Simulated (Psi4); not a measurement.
**Single-point calculation of ZrO**

The run: single-point calculation of ZrO. Method and program: CCSD/def2-TZVP, RHF, core potentials def2 (Psi4 1.11).

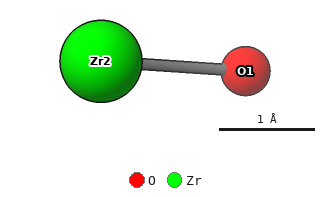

**Figure 1.** The structure (ball-and-stick view, seen at an oblique angle; atoms are numbered from 1 in the order of the input). Sticks mark near contacts. Bond lengths as drawn: O–Zr 1.71 Å.

Summary:

| quantity | value |
| --- | --- |
| outcome | converged |
| total energy | −121.918246 hartree |
| SCF energy | −121.387691 hartree |
| MP2 energy | −121.941613 hartree |
| CCSD energy | −121.918246 hartree |
| correlation energy | −0.530555 hartree |
| basis functions | 71 |
| T1 diagnostic | 0.026 |
| HOMO of the SCF reference | −6.73 eV |
| LUMO of the SCF reference | 0.32 eV |
| hardware | 1 thread of Intel Xeon (Granite Rapids), 128 GiB of memory available, shared host |
| wall time | 9.9 s |
| peak memory | 0.42 GiB |

Remarks:

Also noted for this run: large T1.

Input file (job.py):
```python
import psi4

psi4.set_memory('1600 MB')
psi4.set_num_threads(1)
psi4.set_output_file('run.log', False)

m = psi4.geometry("""
O      0.000000     0.000000     0.000000
Zr     0.000000     0.000000     1.711600
symmetry c1
""")

psi4.set_options({
    'basis': 'def2-TZVP',
    'scf_type': 'pk',
    'num_frozen_docc': 1,
})

energy_value, wavefunction = psi4.energy("ccsd", return_wfn=True)
print('E =', round(energy_value, 9))
```

Launched with:
```bash
python job.py
```

Log:
```
h
    h
    h

    -----------------------------------------------------------------------

    Memory:     1.5 GiB
    Threads:    1
                ecpint, einsums, f̶o̶r̶t̶e̶, gauxc, gcp, g̶d̶m̶a̶, geometric, g̶p̶u̶_̶d̶f̶c̶c̶,
                i̶n̶t̶e̶g̶r̶a̶t̶o̶r̶x̶x̶, i̶p̶i̶, libefp, m̶d̶i̶, m̶p̶2̶d̶, m̶r̶c̶c̶, ooo,
                o̶p̶e̶n̶f̶e̶r̶m̶i̶o̶n̶p̶s̶i̶4̶, pcmsolver, p̶s̶i̶4̶f̶o̶c̶k̶c̶i̶, p̶s̶i̶x̶a̶s̶,
                p̶y̶e̶i̶n̶s̶u̶m̶s̶, r̶e̶s̶p̶, s̶i̶m̶i̶n̶t̶, s̶n̶s̶m̶p̶2̶,
                v̶2̶r̶d̶m̶_̶c̶a̶s̶s̶c̶f̶

   => Loading Basis Set <=

    Name: DEF2-TZVP
    Role: ORBITAL
    Keyword: BASIS

    !!!  WARNING: ECP capability is in beta. Please check occupations closely.  !!!

         ---------------------------------------------------------
                                   SCF
                              RHF Reference
                        1 Threads,   1525 MiB Core
         ---------------------------------------------------------

  ==> Geometry <==

    Molecular point group: c1
    Full point group: C_inf_v

    Geometry (in Angstrom), charge = 0, multiplicity = 1:

       Center              X                  Y                   Z               Mass
    ------------   -----------------  -----------------  -----------------  -----------------
         O            0.000000000000     0.000000000000    -1.453082567658    15.994914619570
         ZR           0.000000000000     0.000000000000     0.258517432342    89.904697700000

  Running in c1 symmetry.

  Rotational constants: A = ************  B =      0.42376  C =      0.42376 [cm^-1]
  Rotational constants: A = ************  B =  12704.06487  C =  12704.06487 [MHz]
  Nuclear repulsion =   29.680423127085774

  Charge       = 0
  Multiplicity = 1
  Electrons    = 20
  Nalpha       = 10
  Nbeta        = 10

  ==> Algorithm <==

  SCF Algorithm Type is PK.
  DIIS enabled.
  MOM disabled.
  Fractional occupation disabled.
  Guess Type is SAD.
  Energy threshold   = 1.00e-08
  Density threshold  = 1.00e-08
  Integral threshold = 1.00e-12

  ==> Primary Basis <==

  Basis Set: DEF2-TZVP
    Blend: DEF2-TZVP
    Number of shells: 25
    Number of basis functions: 71
    Number of Cartesian functions: 82
    Spherical Harmonics?: true
    Max angular momentum: 3

  Core potential: DEF2-TZVP
    Number of shells: 4
    Number of ECP primitives: 14
    Number of ECP core electrons: 28
    Max angular momentum: 3

  ==> Integral Setup <==

  Using in-core PK algorithm.
   Calculation information:
      Number of atoms:                   2
      Number of AO shells:              25
      Number of primitives:             40
      Number of atomic orbitals:        82
      Number of basis functions:        71

      Integral cutoff                 1.00e-12
      Number of threads:                 1

  Performing in-core PK
  Using 6535692 doubles for integral storage.
  We computed 51975 shell quartets total.
  Whereas there are 52975 unique shell quartets.

  ==> DiskJK: Disk-Based J/K Matrices <==

    J tasked:                  Yes
    K tasked:                  Yes
    wK tasked:                  No
    Memory [MiB]:             1144
    Schwarz Cutoff:          1E-12

  Minimum eigenvalue in the overlap matrix is 4.1557503082E-03.
  Reciprocal condition number of the overlap matrix is 9.4261068410E-04.
    Using symmetric orthogonalization.

  ==> Pre-Iterations <==

  SCF Guess: Superposition of Atomic Densities via on-the-fly atomic UHF (no occupation information).

   -------------------------
    Irrep   Nso     Nmo
   -------------------------
     A         71      71
   -------------------------
    Total      71      71
   -------------------------

  ==> Iterations <==

                        Total Energy        Delta E     RMS |[F,P]|

   @RHF iter SAD:  -120.67864817081026   -1.20679e+02   0.00000e+00
   @RHF iter   1:  -121.04551253594042   -3.66864e-01   1.19073e-02 DIIS/ADIIS
   @RHF iter   2:  -120.32783945236883    7.17673e-01   2.25090e-02 DIIS/ADIIS
   @RHF iter   3:  -121.38405264278695   -1.05621e+00   1.14598e-03 DIIS/ADIIS
   @RHF iter   4:  -121.38716169410142   -3.10905e-03   3.18039e-04 DIIS/ADIIS
   @RHF iter   5:  -121.38760651839871   -4.44824e-04   6.57090e-05 DIIS
   @RHF iter   6:  -121.38766445934583   -5.79409e-05   3.02331e-05 DIIS
   @RHF iter   7:  -121.38768027171177   -1.58124e-05   1.36126e-05 DIIS
   @RHF iter   8:  -121.38768502175270   -4.75004e-06   9.35946e-06 DIIS
   @RHF iter   9:  -121.38768894753144   -3.92578e-06   4.67262e-06 DIIS
   @RHF iter  10:  -121.38769013240997   -1.18488e-06   2.55759e-06 DIIS
   @RHF iter  11:  -121.38769052953946   -3.97129e-07   1.19520e-06 DIIS
   @RHF iter  12:  -121.38769060190150   -7.23620e-08   5.60618e-07 DIIS
   @RHF iter  13:  -121.38769061359014   -1.16886e-08   2.56378e-07 DIIS
   @RHF iter  14:  -121.38769061551993   -1.92979e-09   8.62133e-08 DIIS
   @RHF iter  15:  -121.38769061563050   -1.10575e-10   3.34112e-08 DIIS
   @RHF iter  16:  -121.38769061564824   -1.77351e-11   1.46862e-08 DIIS
   @RHF iter  17:  -121.38769061565220   -3.96483e-12   4.30856e-09 DIIS
  Energy and wave function converged.

  ==> Post-Iterations <==

    Orbital Energies [Eh]
    ---------------------

    Doubly Occupied:

       1A    -20.551543     2A     -2.629372     3A     -1.657848
       4A     -1.593495     5A     -1.593495     6A     -1.164256
       7A     -0.504951     8A     -0.494735     9A     -0.494735
      10A     -0.247409

    Virtual:

      11A      0.011798    12A      0.011798    13A      0.029442
      14A      0.029442    15A      0.037196    16A      0.103738
      17A      0.112391    18A      0.112391    19A      0.139262
      20A      0.201507    21A      0.201508    22A      0.233254
      23A      0.233254    24A      0.236056    25A      0.236056
      26A      0.254657    27A      0.356515    28A      0.676339
      29A      0.750540    30A      0.750540    31A      0.927481
      32A      0.954175    33A      0.972787    34A      0.972787
      35A      0.979977    36A      0.979977    37A      1.025234
      38A      1.025234    39A      1.042315    40A      1.042315
      41A      1.088451    42A      1.088451    43A      1.144628
      44A      1.155609    45A      1.155609    46A      1.234515
      47A      1.835671    48A      1.835671    49A      1.853557
      50A      2.227446    51A      2.227446    52A      2.459209
      53A      3.128605    54A      3.128605    55A      3.354703
      56A      3.820749    57A      5.583190    58A      5.583190
      59A      5.593412    60A      5.593412    61A      5.637605
      62A      5.637605    63A      5.661331    64A      6.772420
      65A      6.772420    66A      7.021407    67A      7.021407
      68A      7.239917    69A     20.339485    70A     44.943788
      71A     72.625243

    Final Occupation by Irrep:
              A
    DOCC [    10 ]
    NA   [    10 ]
    NB   [    10 ]

  @RHF Final Energy:  -121.38769061565220

   => Energetics <=

    Nuclear Repulsion Energy =             29.6804231270857741
    One-Electron Energy =                -240.2725512291239625
    Two-Electron Energy =                  89.2044374863859986
    Total Energy =                       -121.3876906156522040

Computation Completed

Properties will be evaluated at   0.000000,   0.000000,   0.000000 [a0]

Properties computed using the SCF density matrix

 Multipole Moments:

 ------------------------------------------------------------------------------------
     Multipole            Electronic (a.u.)      Nuclear  (a.u.)        Total (a.u.)
 ------------------------------------------------------------------------------------

 L = 1.  Multiply by 2.5417464519 to convert [e a0] to [Debye]
 Dipole X            :          0.0000001            0.0000000            0.0000001
 Dipole Y            :          0.0000001            0.0000000            0.0000001
 Dipole Z            :         17.2900598          -16.1050990            1.1849608
 Magnitude           :                                                    1.1849608

 ------------------------------------------------------------------------------------

	total time  =          2 seconds =       0.03 minutes
 MINTS: Wrapper to libmints.

   Calculation information:
      Number of threads:                 1
      Number of atoms:                   2
      Number of AO shells:              25
      Number of SO shells:              25
      Number of primitives:             40
      Number of atomic orbitals:        82
      Number of basis functions:        71

      Number of irreps:                  1
      Integral cutoff                 1.00e-12
      Number of functions per irrep: [  71 ]

 OEINTS: Overlap, kinetic, potential, dipole, and quadrupole integrals
         stored in file 35.

      Computing two-electron integrals...done
      Computed 650984 non-zero two-electron integrals.
        Stored in file 33.

	Wfn Parameters:
	--------------------
	Wavefunction         = CCSD
	Number of irreps     = 1
	Number of MOs        = 71
	Number of active MOs = 70
	AO-Basis             = NONE
	Semicanonical        = false
	Reference            = RHF
	Print Level          = 1

	IRREP	# MOs	# FZDC	# DOCC	# SOCC	# VIRT	# FZVR
	-----	-----	------	------	------	------	------
	 A	   71	    1	    9	    0	    61	    0
	Transforming integrals...
	IWL integrals will be deleted.
	(OO|OO)...
	Presorting SO-basis two-electron integrals.
	Sorting File: SO Ints (nn|nn) nbuckets = 1
	Constructing frozen core operators
	Starting first half-transformation.
	Sorting half-transformed integrals.
	First half integral transformation complete.
	Starting second half-transformation.
	Two-electron integral transformation complete.
	(OO|OV)...
	Starting second half-transformation.
	Two-electron integral transformation complete.
	(OO|VV)...
	Starting second half-transformation.
	Two-electron integral transformation complete.
	(OV|OO)...
	Starting first half-transformation.
	Sorting half-transformed integrals.
	First half integral transformation complete.
	Starting second half-transformation.
	Two-electron integral transformation complete.
	(OV|OV)...
	Starting second half-transformation.
	Two-electron integral transformation complete.
	(OV|VV)...
	Starting second half-transformation.
	Two-electron integral transformation complete.
	(VV|OO)...
	Starting first half-transformation.
	Sorting half-transformed integrals.
	First half integral transformation complete.
	Starting second half-transformation.
	Two-electron integral transformation complete.
	(VV|OV)...
	Starting second half-transformation.
	Two-electron integral transformation complete.
	(VV|VV)...
	Starting second half-transformation.
	Two-electron integral transformation complete.
	Frozen core energy     =    -66.52670198552757

	Size of irrep 0 of <ab|cd> integrals:     13.846 (MW) /    110.767 (MB)
	Total:                                    13.846 (MW) /    110.767 (MB)

	Size of irrep 0 of <ia|bc> integrals:      2.043 (MW) /     16.343 (MB)
	Total:                                     2.043 (MW) /     16.343 (MB)

	Size of irrep 0 of tijab amplitudes:       0.301 (MW) /      2.411 (MB)
	Total:                                     0.301 (MW) /      2.411 (MB)

	Nuclear Rep. energy          =     29.68042312708577
	SCF energy                   =   -121.38769061565220
	One-electron energy          =   -148.32223456855041
	Two-electron energy          =     63.78082281133978
	Reference energy             =   -121.38769061565242

	total time  =          1 seconds =       0.02 minutes
            **************************
            *                        *
            *        CCENERGY        *
            *                        *
            **************************

    Nuclear Rep. energy (wfn)     =   29.680423127085774
    SCF energy          (wfn)     = -121.387690615652204
    Reference energy    (file100) = -121.387690615652417

    Input parameters:
    -----------------
    Wave function   =     CCSD
    Reference wfn   =     RHF
    Brueckner       =     No
    Memory (Mbytes) =     1600.0
    Maxiter         =     50
    R_Convergence   =     1.0e-07
    E_Convergence   =     1.0e-06
    Restart         =     Yes
    DIIS            =     Yes
    AO Basis        =     NONE
    ABCD            =     NEW
    Cache Level     =     2
    Cache Type      =     LOW
    Print Level     =     1
    Num. of threads =     1
    # Amps to Print =     10
    Print MP2 Amps? =     No
    Analyze T2 Amps =     No
    Print Pair Ener =     No
    Local CC        =     No
    SCS-MP2         =     False
    SCSN-MP2        =     False
    SCS-CCSD        =     False

MP2 correlation energy -0.5539227630547177
                Solving CC Amplitude Equations
                ------------------------------
  Iter             Energy              RMS        T1Diag      D1Diag    New D1Diag    D2Diag
  ----     ---------------------    ---------   ----------  ----------  ----------   --------
     0        -0.553922763054718    0.000e+00    0.000000    0.000000    0.000000    0.192231
     1        -0.496038383965263    1.529e-01    0.027484    0.065746    0.065746    0.218490
     2        -0.523825223495723    1.082e-01    0.019461    0.044924    0.044924    0.233093
     3        -0.531311575985254    2.865e-02    0.023874    0.055270    0.055270    0.251776
     4        -0.530507336570300    1.046e-02    0.025744    0.061162    0.061162    0.260868
     5        -0.530472332793906    4.382e-03    0.026111    0.062964    0.062964    0.262681
     6        -0.530587959921284    2.335e-03    0.026331    0.063943    0.063943    0.263690
     7        -0.530541696025326    1.088e-03    0.026383    0.064384    0.064384    0.263770
     8        -0.530544779811917    4.446e-04    0.026393    0.064540    0.064540    0.263756
     9        -0.530560799970252    1.740e-04    0.026398    0.064604    0.064604    0.263774
    10        -0.530555503348224    6.972e-05    0.026398    0.064625    0.064625    0.263774
    11        -0.530554577857667    2.928e-05    0.026396    0.064632    0.064632    0.263773
    12        -0.530556001435399    8.950e-06    0.026396    0.064634    0.064634    0.263774
    13        -0.530555302876611    4.244e-06    0.026396    0.064635    0.064635    0.263774
    14        -0.530555523616224    1.965e-06    0.026396    0.064636    0.064636    0.263774
    15        -0.530555512508226    1.015e-06    0.026396    0.064636    0.064636    0.263774
    16        -0.530555469714261    4.474e-07    0.026395    0.064636    0.064636    0.263774
    17        -0.530555484292584    1.993e-07    0.026395    0.064636    0.064636    0.263774
    18        -0.530555480008801    1.053e-07    0.026395    0.064636    0.064636    0.263774
    19        -0.530555479006752    5.115e-08    0.026395    0.064636    0.064636    0.263774

    Iterations converged.

    Largest TIA Amplitudes:
              6   6        -0.0436619763
              7   7        -0.0436619622
              8   4         0.0435142184
              5   4        -0.0369095017
              7   1        -0.0244461306
              6   0        -0.0244461281
              5   8         0.0234615913
              8   5        -0.0216567997
              6   9        -0.0173643805
              7  10        -0.0173643708

    Largest TIjAb Amplitudes:
      8   8   1   1        -0.1079389577
      8   8   0   0        -0.1079389413
      8   8   2   2        -0.0886910791
      8   8   3   3        -0.0886910780
      8   8   4   4        -0.0581445583
      8   8   1  10         0.0457605447
      8   8  10   1         0.0457605447
      8   8   0   9         0.0457605373
      8   8   9   0         0.0457605373
      7   7   7   7        -0.0411008118

    SCF energy       (wfn)                    = -121.387690615652204
    Reference energy (file100)                = -121.387690615652417

    Opposite-spin MP2 correlation energy      =   -0.391120978018813
    Same-spin MP2 correlation energy          =   -0.162801785035905
    Singles MP2 correlation energy            =   -0.000000000000000
    MP2 correlation energy                    =   -0.553922763054718
      * MP2 total energy                      = -121.941613378707132

    Opposite-spin CCSD correlation energy     =   -0.395043270070019
    Same-spin CCSD correlation energy         =   -0.135512208936732
    Singles CCSD correlation energy           =    0.000000000000000
    CCSD correlation energy                   =   -0.530555479006752
      * CCSD total energy                     = -121.918246094659168
```

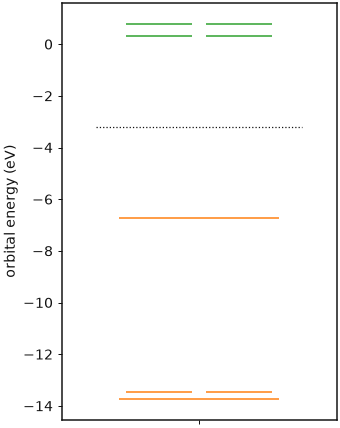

**Figure 2.** Orbital energies near the frontier (SCF reference); the dotted line parts filled from empty levels, and levels within 0.02 eV of each other stand side by side. Highest filled −6.73 eV, lowest empty 0.32 eV, 7.05 eV apart.
